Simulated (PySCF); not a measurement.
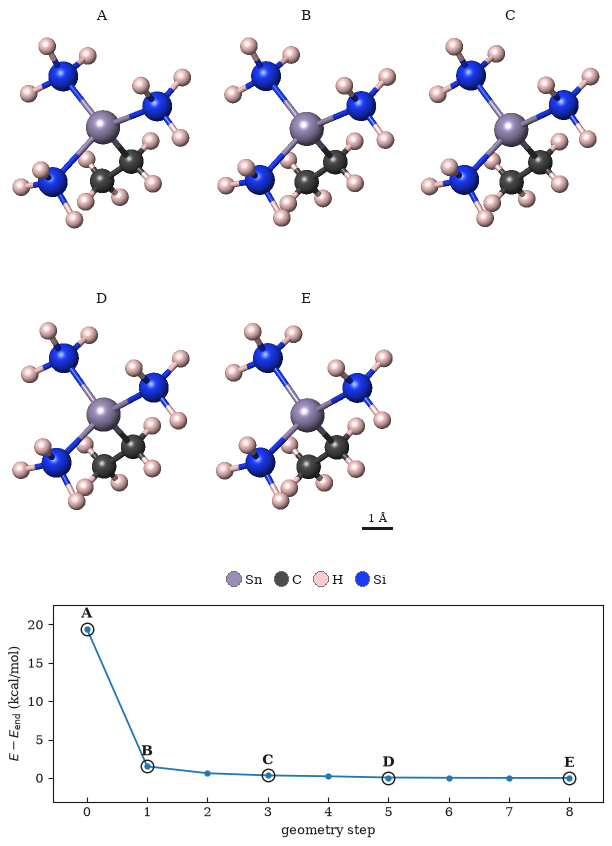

Frames of a relaxation of C2H14Si3Sn, marked on the history of the run. A ball-and-stick model, seen from a free direction.

The start comes from GFN2-xTB. Its atoms were then displaced at random by about 0.03 Å.

Theory: PBE0-D3(BJ)/def2-SVP geometry optimisation, gas phase (PySCF 2.14.0, density-fitted response routines). 

What happens along the run?

Answer. After 8 geometry steps the energy has fallen by 19.5 kcal/mol. An H atom moves most after the best rigid fit: 0.30 Å. Largest moves by element: H 0.30 Å, Sn 0.22 Å, C 0.17 Å, Si 0.16 Å. Among the contacts that change: Si–Sn 2.735 → 2.573 Å, C–H 1.009 → 1.102 Å, H–Si 1.404 → 1.497 Å, Si–Sn 2.488 → 2.569 Å. Among the angles between lasting bonds that change: Si–Sn–Si 119.6° → 109.1°, H–C–H 115.8° → 107.2°, C–Sn–Si 100.8° → 108.7°. From step 0 to 1: Si and H atoms move most (0.14 Å), energy −18.0 kcal/mol. From step 1 to 3: an H atom moves most (0.09 Å), energy −1.18 kcal/mol. From step 3 to 5: an H atom moves most (0.15 Å), energy −0.27 kcal/mol. From step 5 to 8: H atoms move most (0.07 Å), energy −0.06 kcal/mol.

```
step  E − E(0), kcal/mol
   0                0.00
   1              -17.95
   2              -18.84
   3              -19.13
   4              -19.24
   5              -19.40
   6              -19.44
   7              -19.46
   8              -19.46
```

The PBE0-D3(BJ)/def2-SVP geometry optimisation behind this (20 atoms in its input) took 3.7 min of wall time on one thread of Intel Xeon at 2.7 GHz, with a peak memory of 0.79 GiB. The host was shared with other jobs, which can slow a run.
